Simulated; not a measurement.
# 2H-MoSSe 4 layers, 2H (AA'): how its atoms lie

2H-MoSSe 4 layers, 2H (AA'); a = 3.213 Å in the plane. This is the relaxed structure, by PBE with D3(BJ) dispersion.

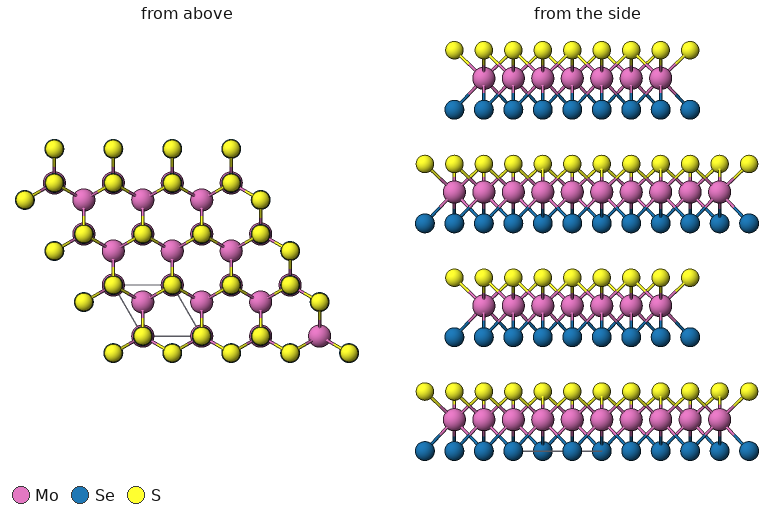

Four layers lie on one another. The gap between them, from the highest nuclei of one to the lowest of the next, measures 2.96 Å, and no bonds cross it. The closest atoms on its two sides are 3.50 Å apart. Each Mo has three Se and three S neighbours, 2.40–2.52 Å away, at the corners of a trigonal prism. Seen from above, the lower neighbours of Mo hide right under the upper ones, as in any trigonal prism that stands upright.

Run time: 7.4 min on 4 threads of Intel Xeon Platinum 8488C (Sapphire Rapids), shared host (cell relaxation, PBE-D3(BJ), MoSeS, 12 atoms, k-mesh 12×12×1, cutoff 420 eV).
